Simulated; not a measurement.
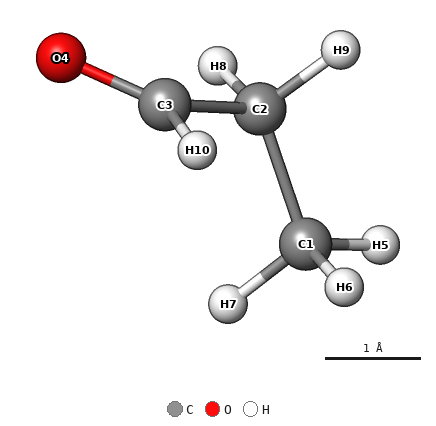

The starting structure (ball-and-stick view, seen at a tilt; atoms are numbered from 1 in the order of the input).

**Geometry relaxation of C$_{3}$H$_{6}$O**

The run: geometry relaxation of C$_{3}$H$_{6}$O. Method and program: PBE/def2-SVP, RKS.

The geometry comes from this level: PBE0-D4/def2-TZVP. Figures and captions count atoms from 1; the log counts them from 0 in places.

**Input**
```yaml
crystal:
  periodic: [false, false, false]
  atoms:
    - {symbol: C, position_ang: [-0.707700, 0.551310, 0.734520]}
    - {symbol: C, position_ang: [0.009990, -0.611320, 0.059310]}
    - {symbol: C, position_ang: [0.904630, -0.138160, -1.046290]}
    - {symbol: O, position_ang: [0.876860, -0.536860, -2.177460]}
    - {symbol: H, position_ang: [-1.291210, 0.203260, 1.587990]}
    - {symbol: H, position_ang: [0.002580, 1.297550, 1.100060]}
    - {symbol: H, position_ang: [-1.389300, 1.048470, 0.041120]}
    - {symbol: H, position_ang: [-0.687970, -1.346680, -0.344940]}
    - {symbol: H, position_ang: [0.650120, -1.119310, 0.792320]}
    - {symbol: H, position_ang: [1.632020, 0.651720, -0.746620]}
basis:
  gaussian: {orbitals: def2-SVP}
output: {orbitals: {seedname: orbitals}}
relax: {f_tol: 0.002}
hamiltonian: {xc: {name: PBE}}
```

Command:
```bash
dft run run.yaml --threads 1 --pin off --max-ram 3480MiB --events-out events.jsonl --progress --plain --runs-dir runs
```

**The program's output**
```
The last accepted step is kept in runs//last_step.txt (removed where the run ends without a failure and the disk answers)
Functional definition: PBE
  name "PBE"
  parameter kappa = 0.804
  parameter beta = 0.06672455060314922
  exchange = pbe_x(kappa = kappa, mu = beta*pi^2/3)
  correlation = pbe_c(beta = beta)
965 factors; their error is unknown
mean field evaluation 1: about -5236.2105 eV, gradient 6.1e1 eV
mean field evaluation 2: about -5222.9626 eV, gradient 9.7e1 eV
mean field evaluation 4: about -5245.0327 eV, gradient 7.6e0 eV
mean field evaluation 8: about -5245.1043 eV, gradient 2.7e-1 eV
mean field evaluation 16: about -5245.1045 eV, gradient 2.0e-5 eV
mean field -5245.10450390 eV, -192.7540352589 hartree, gradient 2.0e-5 eV, S^2 0.000000; 0 other end points of the search recorded, 0 dependent functions left out
the calculation of the forces begins
reference -5245.10453091 eV, -192.7540362512 hartree; 16, 16 occupied and 70, 70 virtual orbitals, 965 factors
relax step   1: F+E_penalty+E_count = -5245.10450390 eV  Δ(F+E_penalty+E_count) = +0.000e0 eV  max|allowed force component| = 1.316e0 eV/Å  Δτ_max = 0.0000 Å  (27 SCF iters, accepted)
these checks for a lower state are left out or cut short: starts, cluster_reference, orbital_swaps, neighbouring_geometries, increment
965 factors; their error is unknown
mean field -5245.14984643 eV, -192.7557015659 hartree, gradient 8.5e-6 eV, S^2 0.000000; 0 other end points of the search recorded, 0 dependent functions left out
[... from here on the field's lines of each further geometry are left out, up to the last ...]
relax step   2: F+E_penalty+E_count = -5245.14984643 eV  Δ(F+E_penalty+E_count) = -4.534e-2 eV  max|allowed force component| = 1.375e-1 eV/Å  Δτ_max = 0.0297 Å  (31 SCF iters, accepted)
relax step   3: F+E_penalty+E_count = -5245.15192812 eV  Δ(F+E_penalty+E_count) = -2.082e-3 eV  max|allowed force component| = 1.796e-1 eV/Å  Δτ_max = 0.0162 Å  (29 SCF iters, accepted)
relax step   4: F+E_penalty+E_count = -5245.15306170 eV  Δ(F+E_penalty+E_count) = -1.134e-3 eV  max|allowed force component| = 1.077e-1 eV/Å  Δτ_max = 0.0157 Å  (30 SCF iters, accepted)
relax step   5: F+E_penalty+E_count = -5245.15353741 eV  Δ(F+E_penalty+E_count) = -4.757e-4 eV  max|allowed force component| = 6.437e-2 eV/Å  Δτ_max = 0.0158 Å  (29 SCF iters, accepted)
relax step   6: F+E_penalty+E_count = -5245.15392773 eV  Δ(F+E_penalty+E_count) = -3.903e-4 eV  max|allowed force component| = 3.699e-2 eV/Å  Δτ_max = 0.0135 Å  (29 SCF iters, accepted)
relax step   7: F+E_penalty+E_count = -5245.15415104 eV  Δ(F+E_penalty+E_count) = -2.233e-4 eV  max|allowed force component| = 2.288e-2 eV/Å  Δτ_max = 0.0278 Å  (29 SCF iters, accepted)
relax step   8: F+E_penalty+E_count = -5245.15429567 eV  Δ(F+E_penalty+E_count) = -1.446e-4 eV  max|allowed force component| = 1.956e-2 eV/Å  Δτ_max = 0.0156 Å  (30 SCF iters, accepted)
relax step   9: F+E_penalty+E_count = -5245.15437411 eV  Δ(F+E_penalty+E_count) = -7.844e-5 eV  max|allowed force component| = 2.861e-2 eV/Å  Δτ_max = 0.0153 Å  (30 SCF iters, accepted)
relax step  10: F+E_penalty+E_count = -5245.15439526 eV  Δ(F+E_penalty+E_count) = -2.116e-5 eV  max|allowed force component| = 2.782e-3 eV/Å  Δτ_max = 0.0036 Å  (31 SCF iters, accepted)
relax step  11: F+E_penalty+E_count = -5245.15439640 eV  Δ(F+E_penalty+E_count) = -1.139e-6 eV  max|allowed force component| = 4.163e-3 eV/Å  Δτ_max = 0.0029 Å  (23 SCF iters, accepted)
relax step  12: F+E_penalty+E_count = -5245.15438526 eV  Δ(F+E_penalty+E_count) = +1.114e-5 eV  max|allowed force component| = 1.502e-2 eV/Å  Δτ_max = 0.0028 Å  (30 SCF iters, rejected (line search))
the calculation of the forces begins
reference -5245.15442489 eV, -192.7558698215 hartree; 16, 16 occupied and 70, 70 virtual orbitals, 965 factors
relax step  13: F+E_penalty+E_count = -5245.15439771 eV  Δ(F+E_penalty+E_count) = -1.308e-6 eV  max|allowed force component| = 9.998e-4 eV/Å  Δτ_max = 0.0006 Å  (20 SCF iters, accepted)
```

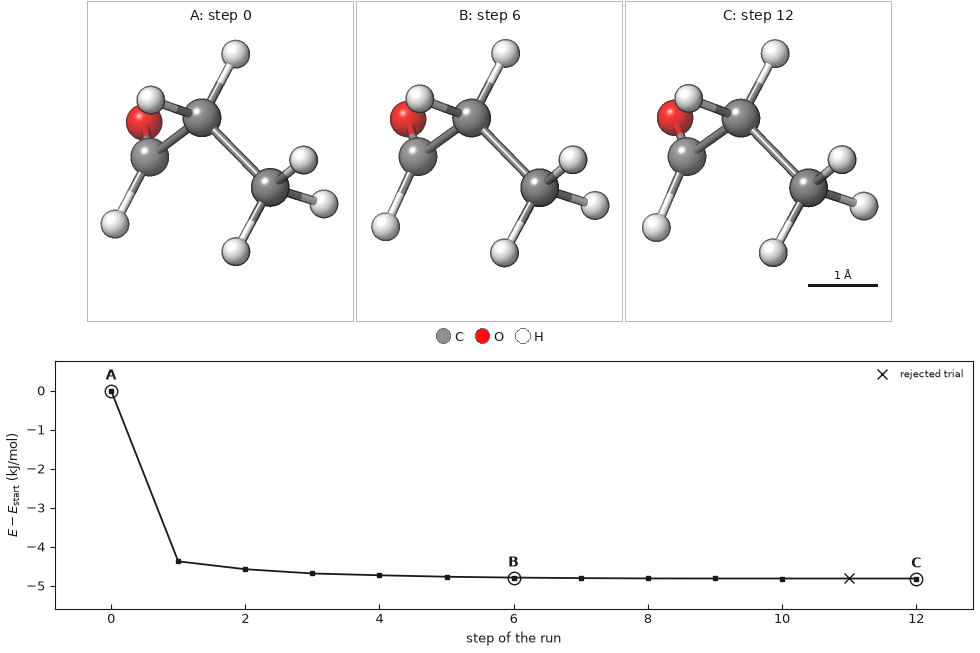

Frames of the relaxation (ball-and-stick view, seen at a tilt) above the curves, on which the letters mark them (the first geometry is step 0 here and step 1 in the log).

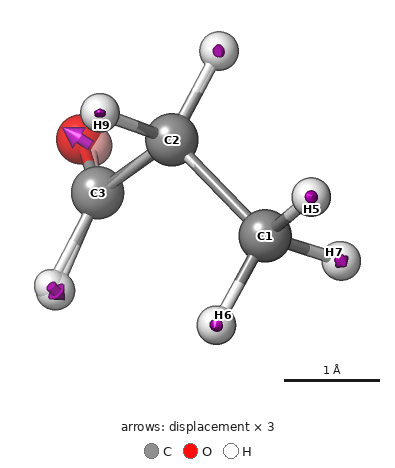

Start (faint) and end (solid) with the displacements as pink arrows, magnified 3 times (ball-and-stick view, seen at a tilt). The two geometries are laid on each other by the best rigid fit. Over 12 geometry steps the energy falls by 4.81 kJ/mol. The largest force component goes from 1.3 to 0.001 eV/Å. The line search rejected the trial step at point 11 (counted from 0) and went back. O4 moves most after the best rigid fit: 0.12 Å. Largest moves by element: O 0.12 Å, H 0.08 Å, C 0.03 Å. Among the contacts that change: C3–H10 1.115 → 1.138 Å, C2–H9 1.098 → 1.115 Å, C1–H5 1.091 → 1.108 Å, C2–C3 1.499 → 1.515 Å. (Atoms are counted from 1 in the order of the input.)

```
965 factors; their error is unknown
mean field -5245.15439771 eV, -192.7558688225 hartree, gradient 2.1e-5 eV, S^2 0.000000; 1 other end points of the search recorded, 0 dependent functions left out
the calculation of the forces begins
reference -5245.15442489 eV, -192.7558698215 hartree; 16, 16 occupied and 70, 70 virtual orbitals, 965 factors
Total energy: -5245.15442489 eV, -192.7558698215 hartree
Atom 0 at    -0.711819     0.557508     0.754562 Å, force    -0.000393    -0.000483    -0.000468 eV/Å
Atom 1 at    -0.002127    -0.602295     0.046175 Å, force    -0.000138     0.000016     0.000582 eV/Å
Atom 2 at     0.914486    -0.145482    -1.069770 Å, force     0.001000     0.000054    -0.000542 eV/Å
Atom 3 at     0.960446    -0.625473    -2.183249 Å, force    -0.000016     0.000370     0.000706 eV/Å
Atom 4 at    -1.299491     0.195905     1.620857 Å, force     0.000268    -0.000072    -0.000151 eV/Å
Atom 5 at     0.014233     1.306481     1.134181 Å, force    -0.000046    -0.000156    -0.000023 eV/Å
Atom 6 at    -1.408718     1.083397     0.070915 Å, force    -0.000116     0.000363     0.000166 eV/Å
Atom 7 at    -0.710375    -1.346010    -0.372160 Å, force    -0.000337     0.000273     0.000233 eV/Å
Atom 8 at     0.645734    -1.141050     0.777120 Å, force     0.000317     0.000262    -0.000334 eV/Å
Atom 9 at     1.597650     0.716999    -0.778620 Å, force    -0.000538    -0.000628    -0.000168 eV/Å
Dipole moment:    -0.114518     0.129913     0.508141 e Å
```

**Trajectory as extended XYZ (Å, eV, eV/Å), 10 of the 13 frames kept, from step=1 to step=13**
```
10
Properties=species:S:1:pos:R:3:forces:R:3 step=1 energy=-5245.10450
C    -0.7077    0.5513    0.7345    0.1179  -0.2587  -0.0719
C     0.0100   -0.6113    0.0593   -0.0338   0.3673   0.0864
C     0.9046   -0.1382   -1.0463   -0.1369  -0.0120   0.5914
O     0.8769   -0.5369   -2.1775   -0.0179  -0.4546  -1.3156
H    -1.2912    0.2033    1.5880   -0.3154  -0.1447   0.4500
H     0.0026    1.2975    1.1001    0.3418   0.3993   0.1969
H    -1.3893    1.0485    0.0411   -0.3563   0.2728  -0.3373
H    -0.6880   -1.3467   -0.3449   -0.3320  -0.4006  -0.2400
H     0.6501   -1.1193    0.7923    0.3072  -0.2663   0.3699
H     1.6320    0.6517   -0.7466    0.4256   0.4975   0.2701
10
Properties=species:S:1:pos:R:3:forces:R:3 step=2 energy=-5245.14985
C    -0.7140    0.5545    0.7429    0.0459  -0.0640  -0.0452
C     0.0109   -0.6088    0.0575   -0.0489   0.0805   0.0374
C     0.9132   -0.1455   -1.0590   -0.0471  -0.0107  -0.0756
O     0.8868   -0.5518   -2.2012    0.0006  -0.0752  -0.1159
H    -1.3042    0.2018    1.6052   -0.0790  -0.0522   0.1182
H     0.0000    1.3112    1.1158    0.0954   0.1120   0.0553
H    -1.4048    1.0601    0.0458   -0.0999   0.0784  -0.0891
H    -0.6911   -1.3545   -0.3538   -0.1007  -0.1208  -0.0612
H     0.6557   -1.1245    0.7988    0.0971  -0.0853   0.0997
H     1.6474    0.6575   -0.7520    0.1366   0.1375   0.0763
10
Properties=species:S:1:pos:R:3:forces:R:3 step=4 energy=-5245.15306
C    -0.7164    0.5568    0.7458    0.0001   0.0116   0.0018
C     0.0080   -0.6079    0.0553    0.0094  -0.0363   0.0224
C     0.9185   -0.1485   -1.0641   -0.0374   0.0728  -0.1077
O     0.8965   -0.5630   -2.2057    0.0237   0.0018   0.1071
H    -1.3061    0.1990    1.6139    0.0210   0.0107  -0.0284
H     0.0008    1.3182    1.1207   -0.0214  -0.0269  -0.0131
H    -1.4150    1.0671    0.0504    0.0250  -0.0182   0.0221
H    -0.6973   -1.3586   -0.3584    0.0264   0.0286   0.0125
H     0.6577   -1.1295    0.7979   -0.0260   0.0102  -0.0192
H     1.6532    0.6665   -0.7557   -0.0208  -0.0542   0.0026
10
Properties=species:S:1:pos:R:3:forces:R:3 step=5 energy=-5245.15354
C    -0.7148    0.5570    0.7464    0.0009   0.0037  -0.0053
C     0.0051   -0.6085    0.0536    0.0191  -0.0297  -0.0030
C     0.9171   -0.1478   -1.0652   -0.0487   0.0644   0.0023
O     0.9096   -0.5706   -2.2025    0.0138  -0.0249   0.0217
H    -1.3011    0.2004    1.6165    0.0072   0.0094  -0.0147
H     0.0047    1.3174    1.1180   -0.0138  -0.0220  -0.0089
H    -1.4145    1.0681    0.0532    0.0162  -0.0142   0.0201
H    -0.7014   -1.3580   -0.3601    0.0217   0.0262   0.0107
H     0.6553   -1.1330    0.7937   -0.0239   0.0106  -0.0172
H     1.6400    0.6750   -0.7537    0.0074  -0.0234  -0.0058
10
Properties=species:S:1:pos:R:3:forces:R:3 step=6 energy=-5245.15393
C    -0.7145    0.5567    0.7474    0.0044  -0.0045  -0.0018
C     0.0032   -0.6075    0.0519    0.0021   0.0027  -0.0147
C     0.9148   -0.1455   -1.0664   -0.0072   0.0077   0.0370
O     0.9194   -0.5793   -2.1992   -0.0007  -0.0129  -0.0068
H    -1.2985    0.2007    1.6184   -0.0030   0.0012   0.0007
H     0.0066    1.3154    1.1173   -0.0007  -0.0022   0.0011
H    -1.4148    1.0688    0.0569   -0.0009  -0.0009   0.0038
H    -0.7032   -1.3556   -0.3617    0.0031   0.0044  -0.0018
H     0.6533   -1.1335    0.7897   -0.0031  -0.0010  -0.0039
H     1.6336    0.6799   -0.7543    0.0059   0.0056  -0.0137
10
Properties=species:S:1:pos:R:3:forces:R:3 step=8 energy=-5245.15430
C    -0.7126    0.5571    0.7518   -0.0091  -0.0039   0.0042
C    -0.0007   -0.6043    0.0478   -0.0017   0.0050  -0.0081
C     0.9149   -0.1448   -1.0682    0.0070  -0.0196  -0.0002
O     0.9477   -0.6103   -2.1885   -0.0011   0.0079   0.0162
H    -1.2963    0.1975    1.6217    0.0005   0.0043  -0.0007
H     0.0129    1.3097    1.1250   -0.0001   0.0030   0.0054
H    -1.4130    1.0778    0.0679    0.0003  -0.0012  -0.0030
H    -0.7072   -1.3493   -0.3710   -0.0059   0.0031   0.0018
H     0.6445   -1.1393    0.7835    0.0122  -0.0007  -0.0111
H     1.6098    0.7057   -0.7699   -0.0019   0.0018  -0.0045
10
Properties=species:S:1:pos:R:3:forces:R:3 step=9 energy=-5245.15437
C    -0.7123    0.5574    0.7537    0.0031  -0.0044   0.0033
C    -0.0021   -0.6029    0.0462   -0.0028   0.0091  -0.0034
C     0.9152   -0.1452   -1.0689   -0.0064  -0.0216  -0.0216
O     0.9578   -0.6212   -2.1847    0.0023   0.0161   0.0286
H    -1.2964    0.1972    1.6230   -0.0001  -0.0011  -0.0012
H     0.0137    1.3085    1.1290    0.0008   0.0019   0.0021
H    -1.4122    1.0804    0.0711   -0.0021   0.0016  -0.0043
H    -0.7099   -1.3461   -0.3731   -0.0044  -0.0033  -0.0003
H     0.6447   -1.1412    0.7781    0.0051  -0.0021   0.0016
H     1.6016    0.7132   -0.7745    0.0045   0.0039  -0.0048
10
Properties=species:S:1:pos:R:3:forces:R:3 step=10 energy=-5245.15439
C    -0.7120    0.5574    0.7542    0.0003   0.0007   0.0001
C    -0.0021   -0.6024    0.0462   -0.0008  -0.0002  -0.0007
C     0.9148   -0.1455   -1.0694   -0.0011  -0.0008   0.0028
O     0.9590   -0.6234   -2.1838    0.0011   0.0006  -0.0008
H    -1.2982    0.1964    1.6218   -0.0003  -0.0007  -0.0004
H     0.0138    1.3075    1.1320    0.0005   0.0002   0.0005
H    -1.4102    1.0819    0.0708   -0.0005   0.0006  -0.0002
H    -0.7103   -1.3459   -0.3725   -0.0003  -0.0007   0.0007
H     0.6455   -1.1411    0.7775    0.0007   0.0001  -0.0004
H     1.5998    0.7151   -0.7769    0.0004   0.0002  -0.0015
10
Properties=species:S:1:pos:R:3:forces:R:3 step=12 energy=-5245.15438 accepted=F
C    -0.7120    0.5576    0.7549    0.0001  -0.0017   0.0011
C    -0.0024   -0.6019    0.0459   -0.0031   0.0050  -0.0016
C     0.9139   -0.1451   -1.0703    0.0150  -0.0108   0.0030
O     0.9620   -0.6271   -2.1828   -0.0059   0.0030  -0.0017
H    -1.2999    0.1954    1.6208    0.0002   0.0008  -0.0002
H     0.0141    1.3062    1.1352   -0.0002  -0.0006  -0.0004
H    -1.4086    1.0841    0.0714   -0.0002  -0.0002   0.0002
H    -0.7107   -1.3458   -0.3719   -0.0002  -0.0002  -0.0006
H     0.6463   -1.1406    0.7761   -0.0007   0.0003   0.0006
H     1.5974    0.7172   -0.7793   -0.0050   0.0042  -0.0005
10
Properties=species:S:1:pos:R:3:forces:R:3 step=13 energy=-5245.15440
C    -0.7118    0.5575    0.7546   -0.0004  -0.0005  -0.0005
C    -0.0021   -0.6023    0.0462   -0.0001   0.0000   0.0006
C     0.9145   -0.1455   -1.0698    0.0010   0.0001  -0.0005
O     0.9604   -0.6255   -2.1832    0.0000   0.0004   0.0007
H    -1.2995    0.1959    1.6209    0.0003  -0.0001  -0.0002
H     0.0142    1.3065    1.1342    0.0000  -0.0002   0.0000
H    -1.4087    1.0834    0.0709   -0.0001   0.0004   0.0002
H    -0.7104   -1.3460   -0.3722   -0.0003   0.0003   0.0002
H     0.6457   -1.1410    0.7771    0.0003   0.0003  -0.0003
H     1.5977    0.7170   -0.7786   -0.0005  -0.0006  -0.0002
```

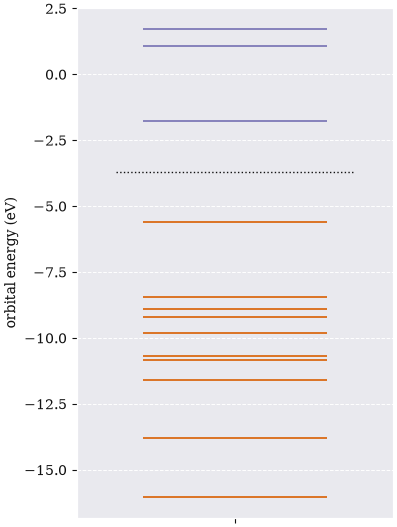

Orbital energies near the frontier; the dotted line parts filled from empty levels, and levels within 0.02 eV of each other stand side by side. Highest filled −5.60 eV, lowest empty −1.78 eV, 3.82 eV apart.

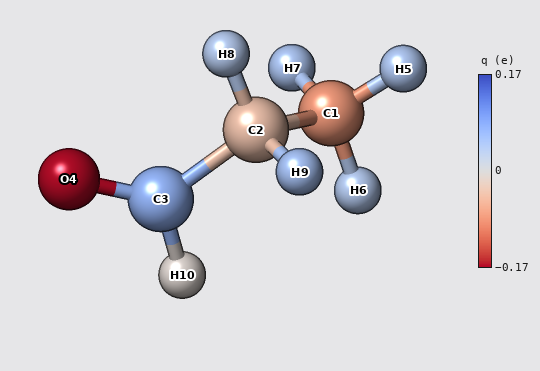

Mulliken charges, as the colour of each atom (ball-and-stick view, seen at a tilt; atoms are numbered from 1 in the order of the input). By element: C −0.08 to +0.07, O −0.17 and H −0.01 to +0.05 e.

**Results in brief**

```json
{"quantity": "outcome", "value": "converged"}
{"quantity": "total energy", "value": "−192.755870 hartree"}
{"quantity": "basis functions", "value": "86"}
{"quantity": "largest force", "value": "0.001 eV/Å"}
{"quantity": "SCF solution under orbital rotations", "value": "stable"}
{"quantity": "HOMO", "value": "−5.60 eV"}
{"quantity": "LUMO", "value": "−1.78 eV"}
{"quantity": "dipole moment", "value": "2.58 D"}
{"quantity": "hardware", "value": "1 thread of Arm Neoverse V2, 24 GiB of memory available, shared host"}
{"quantity": "wall time", "value": "26 s"}
{"quantity": "peak memory", "value": "0.11 GiB"}
```
